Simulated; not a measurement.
CH$_{4}$STe: several calculations on one system

**1. Relaxation**

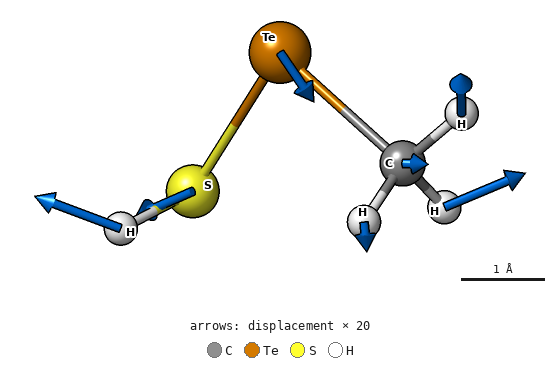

This is a relaxation of CH4STe. The starting structure is drawn; blue arrows show the displacements, 20 times their true length. The two geometries are superimposed by the best rigid fit.

The picture is a ball-and-stick view, seen at a tilt.

The run was meant to prepare an end point of a later path (torsion) calculation, from a guessed geometry; whether the relaxed structure still is that end point isn't judged here.

Computed with an electronic-structure code, RKS PBE0-D4/def2-SVP.

The input:
```yaml
crystal:
  periodic: [false, false, false]
  atoms:
    - { symbol: C, position_ang: [-0.87826, 0.60586, -0.28427] }
    - { symbol: Te, position_ang: [0.39905, 0.29555, 1.44227] }
    - { symbol: S, position_ang: [1.37973, -1.71274, 0.60589] }
    - { symbol: H, position_ang: [-1.44603, -0.29454, -0.4813] }
    - { symbol: H, position_ang: [-0.28535, 0.86437, -1.15324] }
    - { symbol: H, position_ang: [-1.55206, 1.41813, -0.04813] }
    - { symbol: H, position_ang: [2.38292, -1.17662, -0.08122] }
basis:
  gaussian: { orbitals: def2-SVP }
hamiltonian:
  xc: pbe0
  dispersion: d4
relax:
  f_tol: 0.015
  max_steps: 40
output:
  orbitals: {}
```

Run as
```bash
dft run input.yaml --threads 1 --pin off --max-ram 2048MiB --backend cpu --events-out ev --progress --plain --runs-dir out
```

> What happened in the run?

The largest move after the best rigid fit is that of H7, 0.057 Å. Largest moves by element: H 0.057 Å, S 0.047 Å, Te 0.038 Å, C 0.017 Å. Near-neighbour distances that change, for instance: Te2–S3 2.386 → 2.411 Å, S3–H7 1.329 → 1.353 Å, C1–Te2 2.170 → 2.154 Å, C1–H4 1.083 → 1.097 Å. Bond angles that change, for instance: C1–Te2–S3 94.8° → 96.8°. The energy falls by 0.76 kcal/mol in 4 accepted moves (5 points after the start). The largest force component goes from 0.64 to 0.0079 eV/Å. The line search rejected the trial step at point 1 of the run, counted from 0. The run took 20 s on 1 thread of Arm Neoverse V2 (shared host), peak memory 0.16 GiB.

**2. Relaxation**

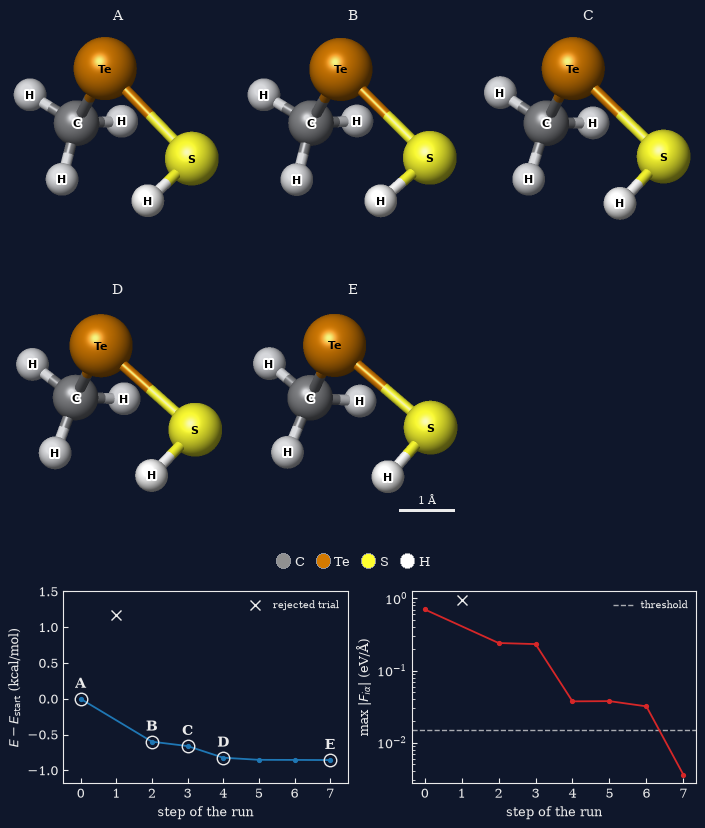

Frames of a relaxation of CH4STe, marked on the history of the run. A ball-and-stick model, seen from a free direction.

The run was meant to prepare an end point of a later path (torsion) calculation, from a guessed geometry; whether the relaxed structure still is that end point isn't judged here.

Computed with RKS PBE0-D4/def2-SVP. Settings: no spin polarisation; force threshold 0.015 eV/Å; at most 40 steps.

> What happens along the run?

After 6 accepted moves (7 points after the start) the energy has fallen by 0.85 kcal/mol. Largest force component: 0.7 eV/Å at the start, 0.0036 eV/Å at the end. The line search rejected the trial step at point 1 of the run, counted from 0. An H atom moves most after the best rigid fit: 0.18 Å. By element the largest moves are H 0.18 Å, S 0.12 Å, Te 0.12 Å, C 0.03 Å. Near-neighbour distances that change, for instance: S–Te 2.386 → 2.412 Å, H–S 1.329 → 1.353 Å, C–Te 2.170 → 2.155 Å, C–H 1.083 → 1.097 Å. From step 0 to 2: the S atom moves most (0.08 Å), energy −0.60 kcal/mol. From step 2 to 3: an H atom moves most (0.10 Å), energy −0.06 kcal/mol. From step 3 to 4: the Te atom moves most (0.08 Å), energy −0.16 kcal/mol. From step 4 to 7: an H atom moves most (0.07 Å), energy −0.03 kcal/mol.

```csv
step,"E − E(0), kcal/mol","largest force component, eV/Å",note
0,0.00,0.7046,
1,1.18,0.9483,rejected
2,-0.60,0.2409,
3,-0.66,0.2327,
4,-0.82,0.0374,
5,-0.85,0.0376,
6,-0.85,0.0318,
7,-0.85,0.0036,
```

**3. Path**

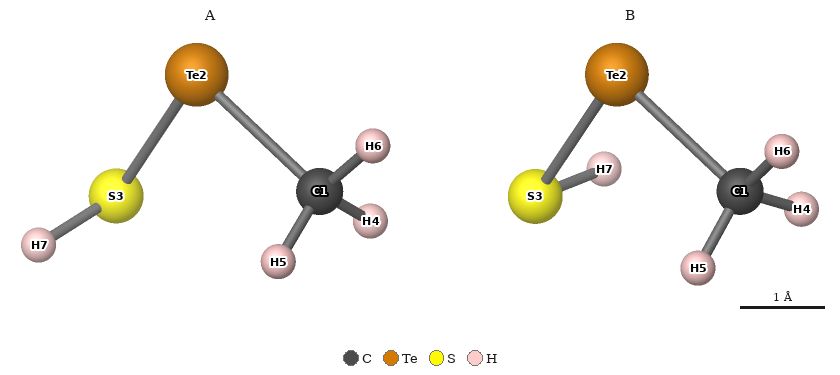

The two relaxed end points of a path for CH$_{4}$STe. A ball-and-stick model, seen at a tilt.

Level of theory: RKS PBE0-D4/def2-SVP.

Run with 7 movable images; climbing image; force threshold 0.05 eV/Å; iteration limit 60.

Start:
```xyz
7

C    -0.8934    0.6119   -0.2887
Te    0.3789    0.2754    1.4165
S     1.4116   -1.7480    0.6076
H    -1.4971   -0.2863   -0.4658
H    -0.2862    0.8543   -1.1690
H    -1.5486    1.4596   -0.0401
H     2.4348   -1.1669   -0.0604
```

End:
```xyz
7

C    -0.8897    0.6174   -0.2917
Te    0.4404    0.3469    1.3816
S     2.1490   -0.8715    0.1924
H    -1.2821   -0.3531   -0.6182
H    -0.3474    1.1134   -1.1056
H    -1.7143    1.2583    0.0536
H     1.6440   -2.1115    0.3879
```

What barrier does the band find between them, and by what path?

The barrier is about 0.235 eV in both directions, with image 4 at the top; the ends have the same energy. The motion is a rotation about the Te2–S3 bond by about 185°. No bond forms or breaks between the ends. Bond angles that change up to the highest image, for instance: C1–Te2–S3 96.8° → 90.6°, Te2–S3–H7 97.4° → 93.8°. The band converged in 8 iterations. The largest component of the band force went from 31 to 0.047 eV/Å. The climbing image converged on the top of the path. Its vibrational analysis gives one imaginary mode (231i cm⁻¹), as a transition state must have.

Energies of the converged images:

```
image  path (Å)  E (eV)
    0      0.00   0.000
    1      0.37   0.030
    2      0.73   0.116
    3      1.10   0.201
    4      1.47   0.235
    5      1.84   0.201
    6      2.22   0.114
    7      2.60   0.028
    8      2.98   0.000
```

The geometry at the top of the path:

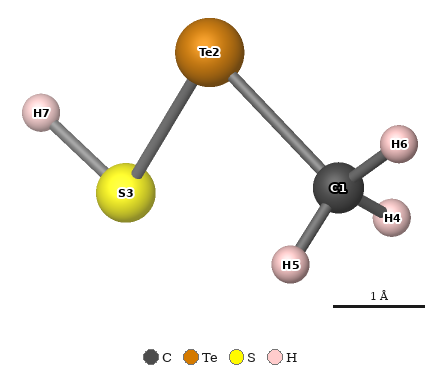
